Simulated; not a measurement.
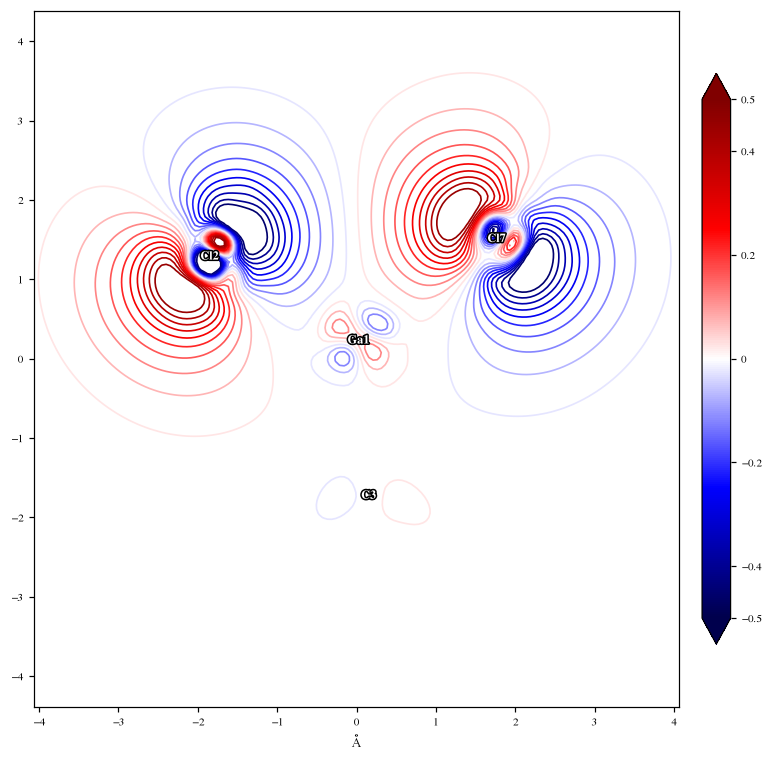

Figure. CH3Cl2Ga···H2. The HOMO−1 on the plane of atoms C3, Ga1 and Cl7 (values in Å⁻³ᐟ²; the overall sign is arbitrary).

Computed with an electronic-structure code, RHF/def2-SVP.

The calculation's input:

```
crystal:
  periodic: [false, false, false]
  atoms:
    - { symbol: Ga, position_ang: [0.003061, -0.237372, 0.011152] }
    - { symbol: Cl, position_ang: [-0.088574, -0.479516, 2.211344] }
    - { symbol: C, position_ang: [1.697737, -0.035118, -0.948635] }
    - { symbol: H, position_ang: [2.102118, -1.022507, -1.182243] }
    - { symbol: H, position_ang: [1.54715, 0.502929, -1.884837] }
    - { symbol: H, position_ang: [2.426473, 0.496134, -0.33636] }
    - { symbol: Cl, position_ang: [-1.917259, -0.337871, -0.95607] }
    - { symbol: H, position_ang: [-0.165307, 2.407947, 0.818996] }
    - { symbol: H, position_ang: [-0.156698, 1.961475, 1.374253] }
basis:
  gaussian: { orbitals: def2-SVP }
hamiltonian:
  xc: hf
relax:
  f_tol: 0.03
  max_steps: 50
output:
  orbitals: {}
```

Run with:

```sh
dft run input.yaml --threads 2 --pin off --max-ram 3072MiB --backend cpu --events-out ev --progress --plain --runs-dir out
```

The fields are those of the run's last geometry, not of the input's.

Describe this orbital and give its energy.

Answer. By Hirshfeld shares it lies mainly on Cl2 (about 50 %) and Cl7 (about 45 %); largely a combination of lone pairs on Cl2 and Cl7. Its energy is −12.08 eV.

Time and hardware: the run behind this (9 atoms in its input) took 10 s of wall time on 2 threads of Intel Xeon 6975P-C (Granite Rapids), with a peak memory of 0.26 GiB. The host was shared, so the time is rough. The program was a development build.
